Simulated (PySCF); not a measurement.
# C₃H₃AlF₃N: NMR shifts at several levels of theory, part 2 of 2

PySCF 2.14.0. Atoms count from 0. Earlier steps stand in the parts before.

## (7) Nuclear shieldings: PBE/pcSseg-1

The job: settings as JSON, then the geometry in Å.

```
{"job": {"kind": "nmr", "xc": "PBE", "basis": "pcSseg-1", "pop": false}, "charge": 0, "multiplicity": 1}
F     -1.799480     1.198442     2.018330
C     -0.439053     0.647052     1.827199
F     -0.193702     0.003699     2.953356
C     -0.586310    -0.209695     0.610709
C      0.429763    -0.029404    -0.391434
N      1.229643     0.125904    -1.215772
Al    -2.442545     0.526304     0.245332
F     -2.463802     1.918686    -0.665110
H      0.192279     1.541597     1.731898
H     -0.666765    -1.265888     0.915487
H     -3.736900    -0.338701     0.442385
```

Level: GIAO PBE/pcSseg-1 NMR shielding, non-relativistic, gas phase.

Output:

```text
coarse grid: 11064 points
cycle   1  E = -711.9719956487  dE =  9.167e-01  |g| = 9.828e-01  |ddm| = 3.186e+00
cycle   2  E = -711.0421609222  dE =  9.298e-01  |g| = 2.445e+00  |ddm| = 2.670e+00
cycle   3  E = -712.1051453963  dE = -1.063e+00  |g| = 4.336e-01  |ddm| = 2.136e+00
cycle   4  E = -712.1379068033  dE = -3.276e-02  |g| = 2.029e-01  |ddm| = 3.925e-01
cycle   5  E = -712.1446410370  dE = -6.734e-03  |g| = 1.093e-01  |ddm| = 2.102e-01
cycle   6  E = -712.1467847623  dE = -2.144e-03  |g| = 1.806e-02  |ddm| = 7.130e-02
cycle   7  E = -712.1468441577  dE = -5.940e-05  |g| = 7.900e-03  |ddm| = 1.619e-02
cycle   8  E = -712.1468547369  dE = -1.058e-05  |g| = 2.311e-03  |ddm| = 6.680e-03
cycle   9  E = -712.1468557223  dE = -9.854e-07  |g| = 6.808e-04  |ddm| = 1.874e-03
final grid: 107440 points
cycle  10  E = -712.2342475892  dE = -6.255e-05  |g| = 1.180e-02  |ddm| = 3.129e-02
cycle  11  E = -712.2341805884  dE =  6.700e-05  |g| = 2.312e-02  |ddm| = 2.430e-02
cycle  12  E = -712.2342758139  dE = -9.523e-05  |g| = 2.177e-03  |ddm| = 1.468e-02
cycle  13  E = -712.2342767400  dE = -9.261e-07  |g| = 5.738e-04  |ddm| = 2.289e-03
cycle  14  E = -712.2342767882  dE = -4.823e-08  |g| = 2.201e-04  |ddm| = 4.388e-04
cycle  15  E = -712.2342767954  dE = -7.230e-09  |g| = 4.336e-05  |ddm| = 1.577e-04
cycle  16  E = -712.2342767957  dE = -2.210e-10  |g| = 2.482e-05  |ddm| = 4.308e-05
converged SCF energy = -712.2342767957

GIAO shielding tensors (ppm)
atom      isotropic    diamagn.    paramagn.     s11        s22        s33       span
  0 F      217.242     475.428    -258.185     81.544    267.616    302.567    221.024
  1 C       34.701     247.818    -213.117     -2.816     39.843     67.076     69.892
  2 F      238.566     468.490    -229.924    131.984    225.199    358.514    226.530
  3 C      153.688     255.643    -101.955    131.946    151.109    178.009     46.063
  4 C       66.931     258.928    -191.997    -45.206    -42.054    288.054    333.259
  5 N      -44.802     341.673    -386.476   -234.486   -174.055    274.135    508.621
  6 Al     430.889     792.898    -362.009    365.557    418.501    508.609    143.053
  7 F      311.536     467.896    -156.360    218.949    332.617    383.042    164.092
  8 H       24.213      28.449      -4.236     22.781     23.853     26.006      3.225
  9 H       28.788      30.111      -1.323     24.948     29.491     31.924      6.976
 10 H       26.650      27.022      -0.372     23.080     24.030     32.841      9.761
```

Run time: 15 s. Hardware: 1 thread of Intel Xeon 6975P-C, shared host; peak memory 0.79 GiB.

In short: δ C1 145.3, C4 113.1, C3 26.3, F0 -72.5, H8 6.98, H10 4.55 ppm.

## (8) NMR shieldings: WP04/pcSseg-1

The job, as its differences from that of step 7:

```diff
@@ -1,2 +1,2 @@
-{"job": {"kind": "nmr", "xc": "PBE", "basis": "pcSseg-1", "pop": false}, "charge": 0, "multiplicity": 1}
+{"job": {"kind": "nmr", "xc": "WP04", "basis": "pcSseg-1", "pop": false}, "charge": 0, "multiplicity": 1}
 F     -1.799480     1.198442     2.018330
```

Level: GIAO WP04/pcSseg-1 NMR shielding, non-relativistic, gas phase.

Output:

```text
coarse grid: 11064 points
cycle   1  E = -724.2578274065  dE =  1.005e+00  |g| = 1.459e+00  |ddm| = 3.143e+00
cycle   2  E = -723.1276763731  dE =  1.130e+00  |g| = 2.875e+00  |ddm| = 2.829e+00
cycle   3  E = -724.5422546690  dE = -1.415e+00  |g| = 5.043e-01  |ddm| = 2.271e+00
cycle   4  E = -724.5865922695  dE = -4.434e-02  |g| = 2.515e-01  |ddm| = 4.428e-01
cycle   5  E = -724.5983762398  dE = -1.178e-02  |g| = 8.459e-02  |ddm| = 2.017e-01
cycle   6  E = -724.5996735342  dE = -1.297e-03  |g| = 1.448e-02  |ddm| = 5.492e-02
cycle   7  E = -724.5997077359  dE = -3.420e-05  |g| = 5.676e-03  |ddm| = 1.069e-02
cycle   8  E = -724.5997130946  dE = -5.359e-06  |g| = 1.530e-03  |ddm| = 4.417e-03
final grid: 107440 points
cycle   9  E = -724.6872041976  dE = -6.476e-05  |g| = 9.875e-03  |ddm| = 2.742e-02
cycle  10  E = -724.6871722413  dE =  3.196e-05  |g| = 1.724e-02  |ddm| = 1.566e-02
cycle  11  E = -724.6872211624  dE = -4.892e-05  |g| = 2.320e-03  |ddm| = 9.678e-03
cycle  12  E = -724.6872220595  dE = -8.971e-07  |g| = 1.062e-03  |ddm| = 2.076e-03
cycle  13  E = -724.6872222936  dE = -2.342e-07  |g| = 2.137e-04  |ddm| = 7.102e-04
cycle  14  E = -724.6872223020  dE = -8.348e-09  |g| = 6.669e-05  |ddm| = 1.583e-04
cycle  15  E = -724.6872223026  dE = -6.714e-10  |g| = 2.062e-05  |ddm| = 4.728e-05
converged SCF energy = -724.6872223026

GIAO shielding tensors (ppm)
atom      isotropic    diamagn.    paramagn.     s11        s22        s33       span
  0 F      243.903     479.358    -235.455    105.937    284.876    340.897    234.960
  1 C       25.734     248.249    -222.515    -19.024     35.000     61.226     80.250
  2 F      260.914     471.437    -210.523    141.422    272.975    368.345    226.923
  3 C      147.456     255.317    -107.860    124.959    145.358    172.053     47.094
  4 C       59.046     262.239    -203.193    -59.783    -54.178    291.099    350.883
  5 N      -52.041     340.360    -392.401   -246.136   -187.643    277.655    523.791
  6 Al     463.384     793.307    -329.922    396.489    451.013    542.652    146.163
  7 F      355.992     471.987    -115.995    285.592    360.404    421.980    136.388
  8 H       24.765      28.508      -3.743     23.487     24.171     26.638      3.151
  9 H       29.167      30.082      -0.915     25.278     29.726     32.496      7.218
 10 H       28.035      27.913       0.122     24.587     25.466     34.053      9.466
```

It took 11 s on 1 thread of Intel Xeon 6975P-C, shared host; peak memory 0.87 GiB.

In short: δ C1 146.7, C4 113.4, C3 25.0, F0 -66.9, H8 6.80, H10 3.53 ppm.

## (9) Shielding tensors: mPW1PW91/pcSseg-1

The job, as its differences from that of step 8:

```diff
@@ -1,2 +1,2 @@
-{"job": {"kind": "nmr", "xc": "WP04", "basis": "pcSseg-1", "pop": false}, "charge": 0, "multiplicity": 1}
+{"job": {"kind": "nmr", "xc": "mPW1PW91", "basis": "pcSseg-1", "pop": false}, "charge": 0, "multiplicity": 1}
 F     -1.799480     1.198442     2.018330
```

Method: GIAO mPW1PW91/pcSseg-1 NMR shielding, non-relativistic, gas phase.

Output:

```text
coarse grid: 11064 points
cycle   1  E = -712.4937579536  dE =  9.946e-01  |g| = 9.788e-01  |ddm| = 3.100e+00
cycle   2  E = -712.0903652644  dE =  4.034e-01  |g| = 1.790e+00  |ddm| = 1.894e+00
cycle   3  E = -712.6566395677  dE = -5.663e-01  |g| = 2.672e-01  |ddm| = 1.371e+00
cycle   4  E = -712.6698514964  dE = -1.321e-02  |g| = 1.027e-01  |ddm| = 2.230e-01
cycle   5  E = -712.6718687471  dE = -2.017e-03  |g| = 3.093e-02  |ddm| = 8.907e-02
cycle   6  E = -712.6720465216  dE = -1.778e-04  |g| = 4.267e-03  |ddm| = 2.152e-02
cycle   7  E = -712.6720493531  dE = -2.831e-06  |g| = 1.906e-03  |ddm| = 3.689e-03
final grid: 107440 points
cycle   8  E = -712.7355237050  dE = -4.503e-05  |g| = 4.419e-03  |ddm| = 2.129e-02
cycle   9  E = -712.7355205644  dE =  3.141e-06  |g| = 6.564e-03  |ddm| = 6.746e-03
cycle  10  E = -712.7355272469  dE = -6.683e-06  |g| = 4.418e-04  |ddm| = 3.589e-03
cycle  11  E = -712.7355272703  dE = -2.338e-08  |g| = 2.700e-04  |ddm| = 5.127e-04
cycle  12  E = -712.7355272794  dE = -9.122e-09  |g| = 1.525e-04  |ddm| = 2.556e-04
cycle  13  E = -712.7355272842  dE = -4.797e-09  |g| = 3.384e-05  |ddm| = 1.135e-04
cycle  14  E = -712.7355272844  dE = -2.219e-10  |g| = 9.705e-06  |ddm| = 2.616e-05
converged SCF energy = -712.7355272844

GIAO shielding tensors (ppm)
atom      isotropic    diamagn.    paramagn.     s11        s22        s33       span
  0 F      240.521     476.265    -235.744    105.335    291.777    324.452    219.117
  1 C       42.127     246.969    -204.842      2.019     49.292     75.070     73.051
  2 F      261.529     468.761    -207.231    148.816    260.102    375.671    226.854
  3 C      159.574     254.895     -95.321    137.780    156.711    184.231     46.450
  4 C       66.258     259.714    -193.456    -49.037    -44.952    292.764    341.800
  5 N      -48.521     339.975    -388.496   -242.423   -179.947    276.807    519.230
  6 Al     446.325     791.817    -345.492    379.337    432.643    526.995    147.659
  7 F      338.817     468.496    -129.679    258.297    352.832    405.323    147.026
  8 H       24.497      28.014      -3.517     23.051     23.901     26.538      3.487
  9 H       28.946      29.785      -0.839     24.846     29.367     32.625      7.780
 10 H       26.975      27.080      -0.105     23.439     24.355     33.132      9.693
```

Wall time 11 s (1 thread of Intel Xeon 6975P-C, shared host); peak memory 0.86 GiB.

This run: δ C1 141.4, C4 117.3, C3 24.0, F0 -62.6, H8 6.82, H10 4.34 ppm.

## (10) NMR shieldings: BLYP/pcSseg-1

The job, as its differences from that of step 9:

```diff
@@ -1,2 +1,2 @@
-{"job": {"kind": "nmr", "xc": "mPW1PW91", "basis": "pcSseg-1", "pop": false}, "charge": 0, "multiplicity": 1}
+{"job": {"kind": "nmr", "xc": "BLYP", "basis": "pcSseg-1", "pop": false}, "charge": 0, "multiplicity": 1}
 F     -1.799480     1.198442     2.018330
```

Level: GIAO BLYP/pcSseg-1 NMR shielding, non-relativistic, gas phase.

Output:

```text
coarse grid: 11064 points
cycle   1  E = -712.5064156958  dE =  9.228e-01  |g| = 1.058e+00  |ddm| = 3.193e+00
cycle   2  E = -711.4232127172  dE =  1.083e+00  |g| = 2.646e+00  |ddm| = 2.896e+00
cycle   3  E = -712.6586462906  dE = -1.235e+00  |g| = 4.613e-01  |ddm| = 2.336e+00
cycle   4  E = -712.6952473531  dE = -3.660e-02  |g| = 2.194e-01  |ddm| = 4.184e-01
cycle   5  E = -712.7025625849  dE = -7.315e-03  |g| = 1.289e-01  |ddm| = 2.341e-01
cycle   6  E = -712.7055770073  dE = -3.014e-03  |g| = 2.023e-02  |ddm| = 8.394e-02
cycle   7  E = -712.7056525248  dE = -7.552e-05  |g| = 8.882e-03  |ddm| = 1.849e-02
cycle   8  E = -712.7056658138  dE = -1.329e-05  |g| = 2.551e-03  |ddm| = 7.412e-03
cycle   9  E = -712.7056670289  dE = -1.215e-06  |g| = 7.441e-04  |ddm| = 2.040e-03
final grid: 107440 points
cycle  10  E = -712.7936449678  dE = -5.190e-05  |g| = 1.031e-02  |ddm| = 2.520e-02
cycle  11  E = -712.7935910908  dE =  5.388e-05  |g| = 2.099e-02  |ddm| = 1.957e-02
cycle  12  E = -712.7936636752  dE = -7.258e-05  |g| = 1.762e-03  |ddm| = 1.266e-02
cycle  13  E = -712.7936640347  dE = -3.594e-07  |g| = 1.204e-03  |ddm| = 2.328e-03
cycle  14  E = -712.7936643183  dE = -2.837e-07  |g| = 3.262e-04  |ddm| = 9.053e-04
cycle  15  E = -712.7936643405  dE = -2.215e-08  |g| = 9.034e-05  |ddm| = 2.615e-04
cycle  16  E = -712.7936643417  dE = -1.190e-09  |g| = 2.207e-05  |ddm| = 6.846e-05
cycle  17  E = -712.7936643418  dE = -7.549e-11  |g| = 6.865e-06  |ddm| = 1.933e-05
converged SCF energy = -712.7936643418

GIAO shielding tensors (ppm)
atom      isotropic    diamagn.    paramagn.     s11        s22        s33       span
  0 F      217.182     476.329    -259.147     81.763    265.632    304.151    222.388
  1 C       27.811     247.479    -219.668    -11.121     34.437     60.117     71.238
  2 F      237.142     469.282    -232.141    130.044    227.123    354.258    224.214
  3 C      148.837     255.432    -106.595    126.453    145.974    174.084     47.631
  4 C       63.167     259.140    -195.973    -51.235    -47.415    288.152    339.387
  5 N      -48.520     342.826    -391.347   -239.473   -178.821    272.732    512.205
  6 Al     429.437     792.804    -363.367    364.053    417.763    506.497    142.444
  7 F      311.372     468.718    -157.346    218.204    330.791    385.122    166.918
  8 H       24.380      28.788      -4.409     22.984     24.045     26.109      3.125
  9 H       29.049      30.403      -1.354     25.240     29.915     31.992      6.752
 10 H       26.934      27.333      -0.399     23.368     24.322     33.111      9.743
```

Wall time 16 s (1 thread of Intel Xeon 6975P-C, shared host); peak memory 0.81 GiB.

Key values: δ C1 147.5, C4 112.1, C3 26.5, F0 -71.7, H8 6.98, H10 4.43 ppm.

## (11) Shielding tensors: PBE0/6-31G

The job, as its differences from that of step 10:

```diff
@@ -1,2 +1,2 @@
-{"job": {"kind": "nmr", "xc": "BLYP", "basis": "pcSseg-1", "pop": false}, "charge": 0, "multiplicity": 1}
+{"job": {"kind": "nmr", "xc": "PBE0", "basis": "6-31G", "pop": true}, "charge": 0, "multiplicity": 1}
 F     -1.799480     1.198442     2.018330
```

With the program's defaults for keys left out, this is: GIAO PBE0/6-31G NMR shielding, non-relativistic, gas phase.

Output:

```text
coarse grid: 11064 points
cycle   1  E = -711.9570712282  dE =  1.188e+00  |g| = 9.809e-01  |ddm| = 3.392e+00
cycle   2  E = -711.4547532847  dE =  5.023e-01  |g| = 1.896e+00  |ddm| = 2.573e+00
cycle   3  E = -712.1465677750  dE = -6.918e-01  |g| = 2.625e-01  |ddm| = 1.818e+00
cycle   4  E = -712.1596451854  dE = -1.308e-02  |g| = 1.021e-01  |ddm| = 2.743e-01
cycle   5  E = -712.1616251141  dE = -1.980e-03  |g| = 3.745e-02  |ddm| = 1.130e-01
cycle   6  E = -712.1619019202  dE = -2.768e-04  |g| = 4.931e-03  |ddm| = 2.937e-02
cycle   7  E = -712.1619065804  dE = -4.660e-06  |g| = 2.044e-03  |ddm| = 7.139e-03
final grid: 107440 points
cycle   8  E = -712.1343259937  dE = -1.973e-05  |g| = 7.178e-03  |ddm| = 1.746e-02
cycle   9  E = -712.1343162605  dE =  9.733e-06  |g| = 1.061e-02  |ddm| = 1.482e-02
cycle  10  E = -712.1343363275  dE = -2.007e-05  |g| = 7.367e-04  |ddm| = 8.354e-03
cycle  11  E = -712.1343364215  dE = -9.408e-08  |g| = 3.999e-04  |ddm| = 1.019e-03
cycle  12  E = -712.1343364533  dE = -3.173e-08  |g| = 1.128e-04  |ddm| = 3.878e-04
cycle  13  E = -712.1343364559  dE = -2.664e-09  |g| = 4.015e-05  |ddm| = 1.160e-04
cycle  14  E = -712.1343364562  dE = -2.922e-10  |g| = 5.380e-06  |ddm| = 3.421e-05
converged SCF energy = -712.1343364562

GIAO shielding tensors (ppm)
atom      isotropic    diamagn.    paramagn.     s11        s22        s33       span
  0 F      249.313     476.287    -226.974    113.005    289.062    345.871    232.866
  1 C       63.979     247.229    -183.250     24.669     68.552     98.716     74.047
  2 F      267.678     468.500    -200.821    155.127    260.156    387.751    232.624
  3 C      172.089     251.648     -79.559    149.532    172.060    194.675     45.144
  4 C       89.667     260.012    -170.345    -12.903    -11.606    293.511    306.414
  5 N      -12.060     334.929    -346.989   -189.156   -131.738    284.714    473.870
  6 Al     483.549     791.876    -308.327    428.428    473.105    549.113    120.685
  7 F      334.386     469.414    -135.028    241.017    361.842    400.299    159.282
  8 H       25.377      27.139      -1.762     23.361     24.530     28.240      4.878
  9 H       29.954      29.248       0.706     25.512     30.158     34.193      8.681
 10 H       27.067      27.939      -0.873     23.474     24.100     33.626     10.152
```

Run time: 6 s. Hardware: 1 thread of Intel Xeon 6975P-C, shared host; peak memory 0.52 GiB.

Key values: δ C1 135.6, C4 109.9, C3 27.4, F0 -72.0, H8 7.24, H10 5.55 ppm.

## (12) Shielding tensors: PBE0/STO-3G

The job, as its differences from that of step 11:

```diff
@@ -1,2 +1,2 @@
-{"job": {"kind": "nmr", "xc": "PBE0", "basis": "6-31G", "pop": true}, "charge": 0, "multiplicity": 1}
+{"job": {"kind": "nmr", "xc": "PBE0", "basis": "STO-3G", "pop": true}, "charge": 0, "multiplicity": 1}
 F     -1.799480     1.198442     2.018330
```

Method: GIAO PBE0/STO-3G NMR shielding, non-relativistic, gas phase.

Output:

```text
coarse grid: 11064 points
cycle   1  E = -702.7557260902  dE =  1.050e+00  |g| = 8.312e-01  |ddm| = 4.537e+00
cycle   2  E = -702.2737486097  dE =  4.820e-01  |g| = 1.621e+00  |ddm| = 2.889e+00
cycle   3  E = -702.9894482979  dE = -7.157e-01  |g| = 2.391e-01  |ddm| = 1.896e+00
cycle   4  E = -703.0038835215  dE = -1.444e-02  |g| = 8.526e-02  |ddm| = 3.266e-01
cycle   5  E = -703.0054983839  dE = -1.615e-03  |g| = 2.848e-02  |ddm| = 1.077e-01
cycle   6  E = -703.0057831132  dE = -2.847e-04  |g| = 3.208e-03  |ddm| = 4.342e-02
cycle   7  E = -703.0057861513  dE = -3.038e-06  |g| = 8.748e-04  |ddm| = 5.117e-03
final grid: 107440 points
cycle   8  E = -702.9511348619  dE = -9.229e-06  |g| = 4.195e-03  |ddm| = 1.484e-02
cycle   9  E = -702.9511342796  dE =  5.823e-07  |g| = 4.444e-03  |ddm| = 1.154e-02
cycle  10  E = -702.9511407062  dE = -6.427e-06  |g| = 1.694e-04  |ddm| = 5.930e-03
cycle  11  E = -702.9511407070  dE = -7.717e-10  |g| = 1.711e-04  |ddm| = 3.329e-04
cycle  12  E = -702.9511407140  dE = -7.083e-09  |g| = 5.170e-05  |ddm| = 2.079e-04
cycle  13  E = -702.9511407148  dE = -7.540e-10  |g| = 6.781e-06  |ddm| = 6.334e-05
converged SCF energy = -702.9511407148

GIAO shielding tensors (ppm)
atom      isotropic    diamagn.    paramagn.     s11        s22        s33       span
  0 F      395.485     456.726     -61.242    281.876    389.167    515.411    233.535
  1 C      134.730     253.094    -118.364     95.521    139.777    168.892     73.371
  2 F      387.334     450.683     -63.349    296.665    363.884    501.454    204.789
  3 C      211.838     248.574     -36.736    191.294    209.760    234.460     43.165
  4 C      141.528     267.983    -126.454     64.667     68.760    291.157    226.490
  5 N       68.751     322.030    -253.279    -64.126    -25.082    295.460    359.585
  6 Al     443.350     781.477    -338.127    386.161    441.923    501.966    115.805
  7 F      434.279     456.516     -22.238    344.230    361.347    597.259    253.029
  8 H       28.008      30.298      -2.290     25.475     26.696     31.854      6.378
  9 H       30.910      31.466      -0.556     25.680     29.914     37.138     11.458
 10 H       30.021      30.090      -0.069     26.905     27.353     35.805      8.900
```

Run time: 3.1 s. Hardware: 1 thread of Intel Xeon 6975P-C, shared host; peak memory 0.43 GiB.

Key values: δ C1 100.0, C4 93.2, C3 22.9, F2 -82.9, H8 4.60, H10 2.58 ppm.

## (13) Comparing the runs: NMR shifts

Shifts (ppm) of some atoms, chosen among heavy atoms and hydrogens apart, with basis size and wall time:

```
               run     C1    H8   H10     F0      F7     N5   Al6  functions   time
CAM-B3LYP/pcSseg-1  144.9  6.81  4.34  -53.0  -148.7  318.2  46.6        158   15 s
  LC-wPBE/pcSseg-1  143.4  6.74  4.26  -44.3  -143.2  312.1  44.8        158   19 s
     OPBE/pcSseg-1  137.4  6.93  4.34  -72.0  -173.5  294.7  39.1        158   15 s
       HF/pcSseg-1  128.5  6.52  4.08  -49.7  -136.5  322.1  29.3        158  5.7 s
      PBE/pcSseg-1  145.3  6.98  4.55  -72.5  -166.8  309.9  52.0        158   15 s
     WP04/pcSseg-1  146.7  6.80  3.53  -66.9  -179.0  298.9  20.1        158   11 s
 mPW1PW91/pcSseg-1  141.4  6.82  4.34  -62.6  -160.9  312.7  41.6        158   11 s
     BLYP/pcSseg-1  147.5  6.98  4.43  -71.7  -165.9  311.1  50.7        158   16 s
        PBE0/6-31G  135.6  7.24  5.55  -72.0  -157.0  272.8  59.0         82    6 s
       PBE0/STO-3G  100.0  4.60  2.58  -91.1  -129.9  226.0  31.7         47  3.1 s
```

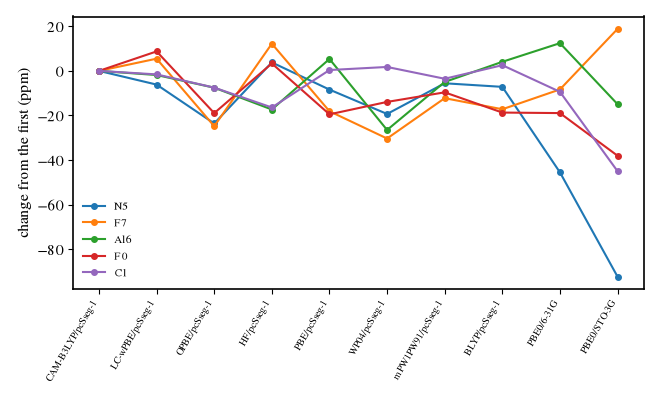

How five of the tabulated atoms move from run to run.

## (14) Results

What follows sums up all 2 parts.

```
                                      quantity                                             value
                                   point group                                                C1
          rotational constants (main isotopes)                              1.78, 1.67, 0.98 GHz
   ¹³C shifts against TMS (CAM-B3LYP/pcSseg-1)                            144.9, 119.4, 24.4 ppm
    ¹H shifts against TMS (CAM-B3LYP/pcSseg-1)                              6.81, 4.34, 2.24 ppm
 ¹⁹F shifts against CFCl3 (CAM-B3LYP/pcSseg-1)                          -53.0, -73.8, -148.7 ppm
   ¹⁵N shifts against NH3 (CAM-B3LYP/pcSseg-1)                                         318.2 ppm
²⁷Al shifts against AlH4- (CAM-B3LYP/pcSseg-1)                                          46.6 ppm
range of the shift of N5 (minimal bases aside)                                272.8 to 322.1 ppm
                 property runs in this session  10, of which 0 failed and 1 gave unsound results
```

Single values in the summary come from the first sound run of each kind (CAM-B3LYP/pcSseg-1), which need not be the best level. The start of the PBE0/def2-SVP relaxation was shaken at random by about 0.01 Å, so part of the energy gained, and of the first lengths quoted, undoes that. Relaxing lowered the energy by 0.649 eV in 43 steps; the close pair that moved most is F0–Al6, from 4.092 to 2.002 Å. That is a new bond, so the results belong to the closed-up structure, not to the formula as drawn. The frame itself reshapes: F0···Al6 goes from 4.09 to 2.00 Å, N5···Al6 goes from 1.90 to 3.97 Å. The structure rearranged or came apart on optimisation; the results belong to the end geometry, not to the formula as drawn. Shifts at one fixed geometry are not the observed spectrum, which averages over the motion. At CAM-B3LYP/pcSseg-1: The largest span, 524 ppm, is at N5, where the paramagnetic term is -392 ppm. Leaving out the minimal-basis runs, which are unusable for shieldings: In ppm, N5 moves most: its shift spreads over 49.3 ppm, from 272.8 (PBE0/6-31G) to 322.1 (HF/pcSseg-1).
